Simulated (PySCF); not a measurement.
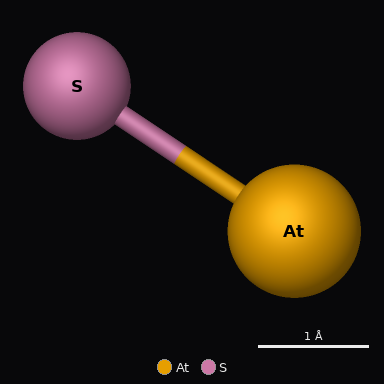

A diatomic species, drawn at its B97-3/x2c-TZVPPall (UKS) bond length. State: neutral, doublet. Singly occupied orbitals: π↑. Program: PySCF 2.14.0; spin-free X2C-1e, Gaussian nucleus.

Give the equilibrium distance, the harmonic wavenumber and the dissociation energy to ground-configuration atoms with B97-3/x2c-TZVPPall (UKS); HSE06/x2c-TZVPPall (UKS); LDA/x2c-TZVPPall (UKS); r2SCAN0/x2c-TZVPPall (UKS).

The species is SAt.

```tsv
level	r_e (Å)	ω_e (cm⁻¹)	D_e (eV)
B97-3/x2c-TZVPPall (UKS)	2.403	380	2.33
HSE06/x2c-TZVPPall (UKS)	2.397	380	2.36
LDA/x2c-TZVPPall (UKS)	2.380	391	3.35
r2SCAN0/x2c-TZVPPall (UKS)	2.389	385	2.17
```
